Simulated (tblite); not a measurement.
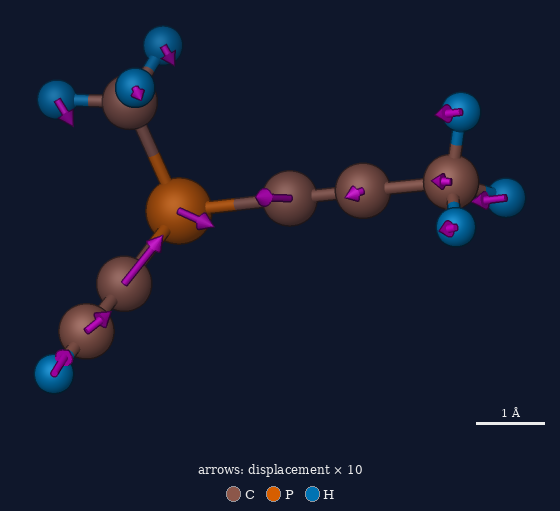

A relaxation of C₆H₇P. The starting structure is drawn; purple arrows show the displacements, magnified 10 times. The two geometries are superimposed by the best rigid fit.

A ball-and-stick model, seen at a tilt.

The calculation used GFN2-xTB geometry optimisation, gas phase in tblite 0.8.0. 

What did the optimiser do to the structure, and how much energy did it gain?

Over 23 geometry steps the energy falls by 3.62 kcal/mol. The largest move after the best rigid fit is that of a C atom, 0.097 Å. Largest moves by element: C 0.097 Å, H 0.073 Å, P 0.067 Å. Among the contacts that change: C–P 1.840 → 1.770 Å, C–P 1.826 → 1.863 Å, C–H 1.073 → 1.051 Å, C–H 1.106 → 1.089 Å. Among the angles between lasting bonds that change: P–C–C 179.3° → 173.4°, C–C–P 178.4° → 173.8°, C–P–C 99.4° → 97.0°. The run took 0.1 s on 1 thread of Arm Neoverse V2, with other jobs on the host.
